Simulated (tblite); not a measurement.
CH$_{9}$PSi$_{3}$: geometry relaxation

- system: CH$_{9}$PSi$_{3}$, multiplicity 3
- method: GFN2-xTB geometry optimisation, gas phase (tblite 0.8.0)

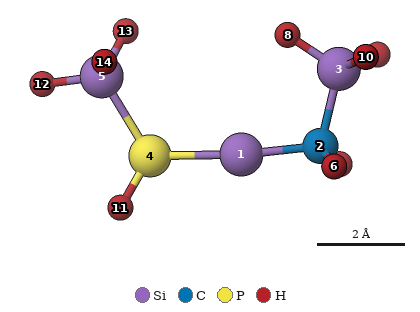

**Figure 1.** The structure as given in the input (ball-and-stick view, seen on its broad side; atoms are numbered from 1 in the order of the input).

### Input
```
{"job": {"kind": "relax", "xc": "GFN2-xTB", "basis": "xTB"}, "charge": 0, "multiplicity": 3}
Si    -0.116410     1.529833    -1.811344
C     -1.129444     0.017710    -1.513556
Si    -1.076817    -0.422452     0.266155
P      1.373668     3.095616    -2.029042
Si     1.992584     4.114692    -0.204051
H     -2.119505     0.217754    -1.791529
H     -0.747261    -0.749642    -2.070901
H     -0.238325     0.494156     0.965300
H     -0.582851    -1.747616     0.415740
H     -2.405549    -0.340101     0.812296
H      1.254940     3.904436    -3.173654
H      2.985796     5.106935    -0.513106
H      2.570485     3.171152     0.685453
H      0.868437     4.732206     0.401044
```

The first line tells a small driver script what to run in tblite; the rest is the geometry in Å.

Machine: 1 CPU thread, shared host.

Launch command:
```bash
OMP_NUM_THREADS=1 python <driver script> task.json out
```

### What the program printed
```
step      E/eV     max force
  0    -388.07765    2.764
  1    -388.39365    2.297
  2    -388.92221    2.123
  3    -389.12699    1.602
  4    -389.27998    1.395
  5    -389.38799    0.811
  6    -389.46647    0.911
  7    -389.51422    0.744
  8    -389.57774    0.603
  9    -389.60940    0.520
 10    -389.64074    0.461
 11    -389.66028    0.401
 12    -389.67975    0.530
 13    -389.69568    0.492
 14    -389.70910    0.304
 15    -389.71886    0.287
 16    -389.72890    0.434
 17    -389.74010    0.502
 18    -389.75138    0.421
 19    -389.76324    0.263
 20    -389.77535    0.253
 21    -389.78573    0.369
 22    -389.79517    0.372
 23    -389.80400    0.245
 24    -389.81239    0.289
 25    -389.82101    0.268
 26    -389.82824    0.209
 27    -389.83317    0.170
 28    -389.83700    0.154
 29    -389.84061    0.181
 30    -389.84426    0.173
 31    -389.84771    0.203
 32    -389.85048    0.160
 33    -389.85295    0.115
 34    -389.85577    0.117
 35    -389.85876    0.183
 36    -389.86112    0.190
 37    -389.86269    0.144
 38    -389.86379    0.092
 39    -389.86466    0.084
 40    -389.86545    0.056
 41    -389.86591    0.059
 42    -389.86651    0.070
 43    -389.86714    0.072
 44    -389.86769    0.049
 45    -389.86798    0.040
 46    -389.86816    0.042
 47    -389.86837    0.043
 48    -389.86878    0.072
 49    -389.86946    0.088
 50    -389.87024    0.070
 51    -389.87080    0.066
 52    -389.87114    0.044
 53    -389.87146    0.047
 54    -389.87199    0.067
 55    -389.87294    0.087
 56    -389.87447    0.131
 57    -389.87651    0.144
 58    -389.87865    0.106
 59    -389.88040    0.111
 60    -389.88165    0.084
 61    -389.88284    0.081
 62    -389.88415    0.101
 63    -389.88633    0.178
 64    -389.88976    0.209
 65    -389.89517    0.106
 66    -389.89633    0.087
 67    -389.89703    0.100
 68    -389.89766    0.068
 69    -389.89852    0.064
 70    -389.90035    0.073
 71    -389.90168    0.057
 72    -389.90227    0.053
 73    -389.90253    0.054
 74    -389.90307    0.053
 75    -389.90354    0.053
 76    -389.90411    0.065
 77    -389.90455    0.062
 78    -389.90492    0.045
 79    -389.90522    0.037
 80    -389.90546    0.047
 81    -389.90567    0.057
 82    -389.90586    0.055
 83    -389.90607    0.049
 84    -389.90633    0.052
 85    -389.90671    0.050
 86    -389.90701    0.044
 87    -389.90725    0.030
 88    -389.90739    0.028
 89    -389.90751    0.036
 90    -389.90768    0.047
 91    -389.90797    0.050
 92    -389.90840    0.056
 93    -389.90891    0.069
 94    -389.90947    0.097
 95    -389.91016    0.098
 96    -389.91086    0.077
 97    -389.91144    0.046
 98    -389.91194    0.051
 99    -389.91234    0.076
100    -389.91281    0.076
101    -389.91335    0.050
102    -389.91384    0.046
103    -389.91414    0.083
104    -389.91455    0.087
105    -389.91491    0.063
106    -389.91528    0.036
107    -389.91544    0.034
108    -389.91560    0.030
109    -389.91573    0.029
110    -389.91589    0.032
111    -389.91605    0.039
112    -389.91622    0.036
113    -389.91638    0.029
114    -389.91655    0.033
115    -389.91679    0.043
116    -389.91715    0.064
117    -389.91761    0.072
118    -389.91808    0.055
119    -389.91844    0.039
120    -389.91869    0.036
121    -389.91894    0.045
122    -389.91927    0.075
123    -389.91973    0.070
124    -389.92050    0.079
125    -389.92098    0.075
126    -389.92155    0.066
127    -389.92212    0.060
128    -389.92264    0.048
129    -389.92301    0.056
130    -389.92326    0.044
131    -389.92350    0.043
132    -389.92374    0.046
133    -389.92402    0.059
134    -389.92419    0.040
135    -389.92439    0.038
136    -389.92450    0.027
137    -389.92457    0.022
138    -389.92462    0.022
139    -389.92464    0.014
140    -389.92466    0.010
141    -389.92467    0.009
142    -389.92469    0.012
143    -389.92470    0.012
144    -389.92472    0.010
145    -389.92473    0.013
146    -389.92475    0.013
147    -389.92477    0.015
148    -389.92479    0.013
149    -389.92481    0.011
150    -389.92483    0.012
151    -389.92486    0.019
152    -389.92490    0.024
153    -389.92494    0.023
154    -389.92498    0.018
155    -389.92504    0.019
156    -389.92511    0.018
157    -389.92521    0.027
158    -389.92530    0.030
159    -389.92540    0.030
160    -389.92549    0.031
161    -389.92556    0.025
162    -389.92562    0.020
163    -389.92565    0.016
164    -389.92569    0.023
165    -389.92575    0.033
166    -389.92581    0.035
167    -389.92587    0.023
168    -389.92590    0.013
169    -389.92593    0.013
170    -389.92597    0.020
171    -389.92601    0.024
172    -389.92606    0.021
173    -389.92610    0.019
174    -389.92614    0.017
175    -389.92617    0.016
176    -389.92619    0.012
177    -389.92621    0.012
178    -389.92623    0.013
179    -389.92627    0.023
180    -389.92632    0.030
181    -389.92638    0.026
182    -389.92642    0.016
183    -389.92645    0.015
184    -389.92647    0.012
185    -389.92649    0.011
186    -389.92650    0.009
187    -389.92650    0.007
```

### Trajectory as extended XYZ (Å, eV, eV/Å), 16 of the 28 frames kept, from step=0 to step=187
```
14
Properties=species:S:1:pos:R:3:forces:R:3 step=0 energy=-388.07765
Si   -0.1164    1.5298   -1.8113   -0.7680   2.2360  -0.5840
C    -1.1294    0.0177   -1.5136    0.0110  -0.0070   0.7280
Si   -1.0768   -0.4225    0.2662   -0.4900  -0.4220   1.2430
P     1.3737    3.0956   -2.0290    1.4500  -0.1910  -1.1040
Si    1.9926    4.1147   -0.2041    0.1770   0.6940  -0.5390
H    -2.1195    0.2178   -1.7915   -1.2570   0.2540  -0.6430
H    -0.7473   -0.7496   -2.0709    0.6430  -2.1600  -1.6000
H    -0.2383    0.4942    0.9653    0.5590   0.5150   0.5480
H    -0.5829   -1.7476    0.4157    0.3460  -0.8770   0.1460
H    -2.4055   -0.3401    0.8123   -0.4790   0.0080   0.2350
H     1.2549    3.9044   -3.1737    0.0230  -0.0870   0.7660
H     2.9858    5.1069   -0.5131    0.3230   0.3550  -0.1850
H     2.5705    3.1712    0.6855    0.2870  -0.8040   0.4400
H     0.8684    4.7322    0.4010   -0.8240   0.4860   0.5490
14
Properties=species:S:1:pos:R:3:forces:R:3 step=14 energy=-389.70910
Si   -0.4084    1.8502   -2.0540   -0.2870   0.0090   0.0980
C    -1.1055    0.1015   -1.5385    0.1000   0.1300   0.1750
Si   -1.0515   -0.4203    0.3073   -0.0630   0.0120   0.0990
P     1.6236    2.7924   -2.0559    0.0170   0.1470  -0.0020
Si    1.9968    4.1044   -0.2666    0.0220   0.0380   0.0180
H    -2.1554    0.1450   -1.8331    0.1180  -0.1300  -0.1000
H    -0.6197   -0.6623   -2.1459   -0.0700   0.0100  -0.0280
H    -0.1870    0.4841    1.0765   -0.0090  -0.0410  -0.0640
H    -0.5763   -1.8051    0.4751    0.0070   0.1520  -0.1090
H    -2.4172   -0.3696    0.8618    0.1550   0.0510  -0.0870
H     1.1787    3.8498   -2.8408    0.0590  -0.1150  -0.0240
H     2.9733    5.1608   -0.5567   -0.0420  -0.1240  -0.1080
H     2.5485    3.1456    0.6737    0.1150  -0.1050   0.2060
H     0.8297    4.7480    0.3361   -0.1220  -0.0330  -0.0730
14
Properties=species:S:1:pos:R:3:forces:R:3 step=28 energy=-389.83700
Si   -0.6808    2.0337   -1.9078    0.0660   0.0020   0.0180
C    -1.0956    0.1789   -1.5370    0.0240   0.1280  -0.0380
Si   -1.0069   -0.3393    0.2916   -0.0090  -0.0050  -0.0190
P     1.4757    2.6463   -1.9713   -0.0480  -0.0420   0.0190
Si    1.9607    3.9787   -0.2362    0.0150   0.0570   0.0550
H    -2.1094    0.0106   -1.8980    0.0660  -0.0690  -0.0600
H    -0.4279   -0.4552   -2.1232   -0.0590   0.0900  -0.0450
H    -0.1122    0.5093    1.0718    0.0900   0.0840   0.0080
H    -0.5236   -1.7145    0.3473    0.0240  -0.1420   0.0550
H    -2.3539   -0.2612    0.8465   -0.0780   0.0180   0.0670
H     1.2697    3.7401   -2.7974   -0.0180  -0.0810  -0.0620
H     2.9248    4.9759   -0.7030   -0.0260   0.0060  -0.0060
H     2.5731    3.1854    0.8277   -0.0700  -0.0580  -0.0380
H     0.7361    4.6360    0.2277    0.0230   0.0120   0.0450
14
Properties=species:S:1:pos:R:3:forces:R:3 step=35 energy=-389.85876
Si   -0.7422    2.0862   -1.8439    0.0350   0.0820  -0.0120
C    -1.0950    0.2151   -1.5406    0.0230  -0.0640   0.0210
Si   -0.9914   -0.3307    0.2878    0.0300   0.0220  -0.0670
P     1.4354    2.6040   -1.9314   -0.0820  -0.1630   0.0100
Si    1.9383    3.9639   -0.2326   -0.0260  -0.0320   0.0670
H    -2.0741   -0.0366   -1.9444   -0.0170   0.0430   0.0240
H    -0.3707   -0.3336   -2.1436    0.0400  -0.0350   0.0480
H    -0.0697    0.5351    1.0348   -0.0010  -0.0510  -0.0500
H    -0.5196   -1.7205    0.3530   -0.0460   0.0540   0.0270
H    -2.3314   -0.2193    0.8716    0.0410  -0.0100  -0.0060
H     1.2951    3.6439   -2.8292   -0.0080   0.0390  -0.0620
H     2.9030    4.9334   -0.7347    0.0560   0.0880   0.0030
H     2.5235    3.1613    0.8377   -0.0010  -0.0530  -0.0280
H     0.7286    4.6226    0.2542   -0.0440   0.0790   0.0270
14
Properties=species:S:1:pos:R:3:forces:R:3 step=49 energy=-389.86946
Si   -0.7800    2.1050   -1.8427   -0.0310  -0.0330   0.0020
C    -1.0899    0.2208   -1.5437    0.0090   0.0580  -0.0060
Si   -0.9759   -0.3173    0.2784    0.0150  -0.0070   0.0300
P     1.3971    2.5772   -1.9086    0.0340   0.0800  -0.0130
Si    1.9149    3.9645   -0.2264   -0.0060  -0.0170  -0.0290
H    -2.0603   -0.0501   -1.9522   -0.0290  -0.0110  -0.0070
H    -0.3414   -0.3083   -2.1313    0.0300  -0.0390  -0.0310
H    -0.0088    0.5194    0.9964   -0.0010  -0.0160  -0.0160
H    -0.5495   -1.7182    0.3623   -0.0160   0.0020   0.0010
H    -2.3041   -0.1784    0.8787    0.0150   0.0280   0.0180
H     1.3128    3.5945   -2.8472   -0.0060  -0.0310   0.0090
H     2.8965    4.9369   -0.7032    0.0100  -0.0030  -0.0070
H     2.4917    3.1163    0.8114   -0.0060  -0.0130   0.0380
H     0.7266    4.6624    0.2670   -0.0170   0.0030   0.0110
14
Properties=species:S:1:pos:R:3:forces:R:3 step=63 energy=-389.88633
Si   -0.8414    2.0704   -1.9337    0.1000   0.0520   0.0140
C    -1.0643    0.1896   -1.5798    0.0260   0.0020   0.0860
Si   -0.8938   -0.2647    0.2617   -0.0390  -0.0160  -0.0200
P     1.3299    2.5993   -1.9012    0.0020  -0.1670   0.0620
Si    1.8431    3.9467   -0.1903    0.0000   0.0610   0.0450
H    -2.0298   -0.1404   -1.9501   -0.0910  -0.0090  -0.0320
H    -0.3070   -0.3401   -2.1565    0.0240  -0.0150  -0.0270
H     0.2760    0.3807    0.8559    0.0670   0.0060  -0.0320
H    -0.7706   -1.7213    0.3669    0.0160  -0.0240   0.0410
H    -2.0908    0.1751    0.9795   -0.0300   0.0180  -0.0210
H     1.2825    3.5899   -2.8566   -0.0220   0.1410  -0.0440
H     2.9120    4.8577   -0.6094   -0.0400  -0.0580   0.0090
H     2.2970    3.0602    0.8822   -0.0080   0.0110  -0.0510
H     0.6872    4.7216    0.2701   -0.0060  -0.0030  -0.0300
14
Properties=species:S:1:pos:R:3:forces:R:3 step=77 energy=-389.90455
Si   -0.7847    2.0198   -1.9793    0.0210   0.0160   0.0000
C    -1.0560    0.1490   -1.5969   -0.0050  -0.0610   0.0070
Si   -0.8417   -0.2516    0.2508    0.0210  -0.0080   0.0270
P     1.3636    2.6282   -1.9318   -0.0150  -0.0110  -0.0100
Si    1.7851    3.9366   -0.1663   -0.0130  -0.0060   0.0380
H    -2.0476   -0.1471   -1.9343    0.0040   0.0250   0.0080
H    -0.3388   -0.4285   -2.1821   -0.0140   0.0240  -0.0130
H     0.4781    0.2115    0.6880   -0.0080   0.0000   0.0020
H    -0.9424   -1.6989    0.4801    0.0000   0.0360  -0.0190
H    -1.8967    0.4345    1.0004    0.0100  -0.0040  -0.0040
H     1.2295    3.6924   -2.8047   -0.0040  -0.0040  -0.0370
H     2.9132    4.7961   -0.5229    0.0070  -0.0010   0.0170
H     2.1336    3.0247    0.9205    0.0070   0.0000   0.0050
H     0.6345    4.7579    0.2172   -0.0120  -0.0050  -0.0220
14
Properties=species:S:1:pos:R:3:forces:R:3 step=91 energy=-389.90797
Si   -0.7670    2.0077   -1.9980    0.0020   0.0000  -0.0040
C    -1.0524    0.1401   -1.6007   -0.0010   0.0500   0.0000
Si   -0.7894   -0.2336    0.2461   -0.0150  -0.0060  -0.0210
P     1.3768    2.6304   -1.9514   -0.0010  -0.0210   0.0240
Si    1.7431    3.9181   -0.1551    0.0080   0.0110   0.0000
H    -2.0622   -0.1314   -1.9010    0.0010  -0.0040   0.0020
H    -0.3678   -0.4460   -2.2137   -0.0110  -0.0250   0.0160
H     0.5800    0.1197    0.6201    0.0280   0.0100   0.0070
H    -1.0166   -1.6558    0.5200    0.0130  -0.0140  -0.0100
H    -1.7502    0.5644    1.0098   -0.0050   0.0030   0.0200
H     1.2159    3.6972   -2.8147    0.0210   0.0270  -0.0300
H     2.9091    4.7599   -0.4255   -0.0160  -0.0040  -0.0120
H     2.0268    2.9984    0.9431   -0.0200  -0.0200   0.0100
H     0.5835    4.7556    0.1598   -0.0020  -0.0070  -0.0040
14
Properties=species:S:1:pos:R:3:forces:R:3 step=98 energy=-389.91194
Si   -0.7417    2.0244   -2.0261   -0.0150  -0.0490  -0.0040
C    -1.0596    0.1718   -1.5889   -0.0040   0.0130  -0.0120
Si   -0.7444   -0.2118    0.2473    0.0140   0.0120   0.0120
P     1.4076    2.6147   -1.9655    0.0120   0.0250  -0.0060
Si    1.6992    3.8969   -0.1525   -0.0100  -0.0260  -0.0240
H    -2.0860   -0.0717   -1.8551   -0.0210  -0.0040   0.0250
H    -0.4196   -0.4534   -2.2118    0.0140   0.0190  -0.0200
H     0.6494    0.0801    0.5927   -0.0130   0.0220  -0.0270
H    -1.0001   -1.6331    0.5012   -0.0160  -0.0010   0.0160
H    -1.6476    0.6200    1.0471    0.0070  -0.0330   0.0100
H     1.2668    3.6750   -2.8433    0.0360   0.0070   0.0100
H     2.8850    4.7290   -0.3585   -0.0210  -0.0050   0.0100
H     1.8985    2.9547    0.9455    0.0110  -0.0010   0.0190
H     0.5221    4.7282    0.1068    0.0070   0.0210  -0.0080
14
Properties=species:S:1:pos:R:3:forces:R:3 step=112 energy=-389.91622
Si   -0.7026    2.0306   -2.0713   -0.0350  -0.0020  -0.0070
C    -1.0761    0.2043   -1.5772    0.0000  -0.0150   0.0090
Si   -0.6782   -0.1877    0.2428   -0.0030   0.0050   0.0050
P     1.4562    2.5932   -1.9847    0.0120   0.0020  -0.0050
Si    1.6291    3.8568   -0.1483    0.0100  -0.0070   0.0000
H    -2.1266   -0.0004   -1.7750    0.0010   0.0090  -0.0190
H    -0.4980   -0.4503   -2.2304   -0.0180  -0.0200   0.0060
H     0.7440    0.0488    0.4965    0.0060   0.0060  -0.0090
H    -0.9948   -1.5924    0.5245    0.0170   0.0080  -0.0080
H    -1.4956    0.6721    1.1026    0.0050   0.0000  -0.0100
H     1.3588    3.6590   -2.8633    0.0000  -0.0150   0.0200
H     2.8354    4.6773   -0.2489    0.0060   0.0010   0.0090
H     1.7281    2.9046    0.9560    0.0010   0.0150   0.0060
H     0.4500    4.7089    0.0154   -0.0020   0.0130   0.0030
14
Properties=species:S:1:pos:R:3:forces:R:3 step=126 energy=-389.92155
Si   -0.6987    2.0037   -2.1448    0.0340  -0.0360   0.0190
C    -1.1292    0.2031   -1.5902    0.0150   0.0360   0.0050
Si   -0.6116   -0.1465    0.2077    0.0490  -0.0020  -0.0060
P     1.4659    2.5355   -1.9310   -0.0260  -0.0310   0.0060
Si    1.5785    3.8367   -0.1156   -0.0280   0.0450   0.0090
H    -2.1991    0.0492   -1.7224    0.0390  -0.0200   0.0020
H    -0.6178   -0.5016   -2.2484   -0.0610   0.0200  -0.0140
H     0.8298    0.0884    0.3312   -0.0040   0.0000   0.0060
H    -0.8985   -1.5448    0.5433   -0.0090   0.0040  -0.0010
H    -1.3395    0.7402    1.1175   -0.0240   0.0020  -0.0160
H     1.4367    3.5811   -2.8352    0.0020   0.0140   0.0000
H     2.8145    4.6185   -0.1422    0.0140  -0.0180  -0.0200
H     1.5695    2.9175    1.0194   -0.0040  -0.0070   0.0080
H     0.4294    4.7437   -0.0504    0.0020  -0.0090   0.0010
14
Properties=species:S:1:pos:R:3:forces:R:3 step=140 energy=-389.92466
Si   -0.6750    1.9805   -2.1840    0.0020   0.0020   0.0010
C    -1.1514    0.2067   -1.5922   -0.0010   0.0090   0.0000
Si   -0.5592   -0.1298    0.1842   -0.0010  -0.0050   0.0040
P     1.4796    2.5043   -1.8961   -0.0010  -0.0070   0.0080
Si    1.5416    3.8325   -0.0969    0.0030   0.0000  -0.0070
H    -2.2322    0.0982   -1.6588   -0.0040  -0.0010  -0.0010
H    -0.7210   -0.5301   -2.2708    0.0010   0.0000  -0.0060
H     0.8820    0.1174    0.2670    0.0040  -0.0060   0.0000
H    -0.8345   -1.5249    0.5400    0.0020  -0.0030   0.0020
H    -1.2757    0.7627    1.0986   -0.0030  -0.0020   0.0010
H     1.4890    3.5390   -2.8128    0.0000   0.0050  -0.0040
H     2.8027    4.5737   -0.1053    0.0010  -0.0010   0.0010
H     1.4719    2.9302    1.0504   -0.0010   0.0050   0.0040
H     0.4120    4.7642   -0.0844   -0.0010   0.0040  -0.0020
14
Properties=species:S:1:pos:R:3:forces:R:3 step=154 energy=-389.92498
Si   -0.6849    1.9858   -2.1657   -0.0060  -0.0040   0.0050
C    -1.1527    0.2027   -1.5936   -0.0030   0.0040  -0.0080
Si   -0.5715   -0.1455    0.1850    0.0040   0.0010  -0.0080
P     1.4703    2.5061   -1.8867    0.0130  -0.0020  -0.0070
Si    1.5566    3.8490   -0.0995   -0.0120   0.0120   0.0040
H    -2.2323    0.0875   -1.6705    0.0010   0.0000   0.0080
H    -0.7130   -0.5231   -2.2785    0.0060   0.0000   0.0070
H     0.8658    0.1206    0.2856   -0.0080  -0.0010  -0.0020
H    -0.8272   -1.5468    0.5302   -0.0030  -0.0090  -0.0060
H    -1.3146    0.7268    1.0972    0.0020   0.0030   0.0070
H     1.4848    3.5310   -2.8161   -0.0020  -0.0040   0.0180
H     2.8204    4.5848   -0.1272    0.0020   0.0020  -0.0040
H     1.4983    2.9605    1.0596   -0.0050   0.0020  -0.0090
H     0.4299    4.7854   -0.0811    0.0100  -0.0050  -0.0040
14
Properties=species:S:1:pos:R:3:forces:R:3 step=161 energy=-389.92556
Si   -0.6890    1.9969   -2.1361    0.0040   0.0010   0.0020
C    -1.1629    0.2081   -1.5895    0.0030  -0.0080  -0.0080
Si   -0.5817   -0.1690    0.1826    0.0170  -0.0010   0.0180
P     1.4735    2.4951   -1.8638   -0.0170  -0.0030  -0.0010
Si    1.5659    3.8742   -0.1053    0.0070   0.0130  -0.0090
H    -2.2425    0.0930   -1.6683    0.0110   0.0050   0.0000
H    -0.7204   -0.5083   -2.2830   -0.0070   0.0060   0.0040
H     0.8483    0.1304    0.3017   -0.0160  -0.0030  -0.0080
H    -0.8026   -1.5864    0.4851   -0.0050  -0.0020   0.0000
H    -1.3477    0.6599    1.1170    0.0020  -0.0040  -0.0060
H     1.5016    3.5046   -2.8085    0.0020   0.0020  -0.0010
H     2.8393    4.5933   -0.1529   -0.0080   0.0030   0.0060
H     1.4985    3.0098    1.0705   -0.0070   0.0000   0.0050
H     0.4493    4.8231   -0.1106    0.0160  -0.0110  -0.0020
14
Properties=species:S:1:pos:R:3:forces:R:3 step=175 energy=-389.92617
Si   -0.6824    2.0042   -2.1134   -0.0010  -0.0030  -0.0020
C    -1.1720    0.2161   -1.5803   -0.0040  -0.0090   0.0120
Si   -0.5656   -0.1943    0.1770   -0.0070   0.0040  -0.0110
P     1.4839    2.4843   -1.8443    0.0000   0.0020  -0.0010
Si    1.5597    3.8950   -0.1103   -0.0100  -0.0070   0.0060
H    -2.2546    0.1208   -1.6379   -0.0020   0.0030  -0.0020
H    -0.7582   -0.4998   -2.2910    0.0050   0.0030  -0.0020
H     0.8681    0.0901    0.2728   -0.0010  -0.0060   0.0030
H    -0.8015   -1.6134    0.4605    0.0030   0.0050   0.0030
H    -1.3094    0.6310    1.1321    0.0050  -0.0050   0.0010
H     1.5250    3.4773   -2.8063    0.0060   0.0020   0.0020
H     2.8461    4.5908   -0.1193    0.0060   0.0000  -0.0040
H     1.4272    3.0592    1.0816   -0.0030   0.0040  -0.0120
H     0.4636    4.8634   -0.1823    0.0020   0.0070   0.0070
14
Properties=species:S:1:pos:R:3:forces:R:3 step=187 energy=-389.92650
Si   -0.6774    2.0027   -2.1107   -0.0010  -0.0020   0.0000
C    -1.1762    0.2169   -1.5755    0.0050   0.0030   0.0030
Si   -0.5527   -0.2082    0.1718   -0.0010  -0.0010   0.0030
P     1.4874    2.4857   -1.8339   -0.0030  -0.0010  -0.0040
Si    1.5466    3.9106   -0.1116    0.0040   0.0020   0.0000
H    -2.2602    0.1330   -1.6217   -0.0040   0.0000   0.0010
H    -0.7775   -0.5003   -2.2936    0.0030  -0.0020  -0.0040
H     0.8888    0.0395    0.2465   -0.0010   0.0010   0.0010
H    -0.8167   -1.6211    0.4613   -0.0010   0.0020  -0.0030
H    -1.2616    0.6316    1.1405    0.0020   0.0010   0.0000
H     1.5396    3.4688   -2.8056   -0.0010   0.0010   0.0010
H     2.8481    4.5790   -0.0949   -0.0030  -0.0060   0.0000
H     1.3658    3.0817    1.0781    0.0000   0.0030   0.0030
H     0.4759    4.9046   -0.2118    0.0000   0.0000   0.0000
```

### Key numbers

- outcome: converged
- total energy: −389.9265 eV
- wall time: 4.9 s
- peak memory: 0.18 GiB

Hardware: one thread of Arm Neoverse V1. The machine was shared with other jobs.
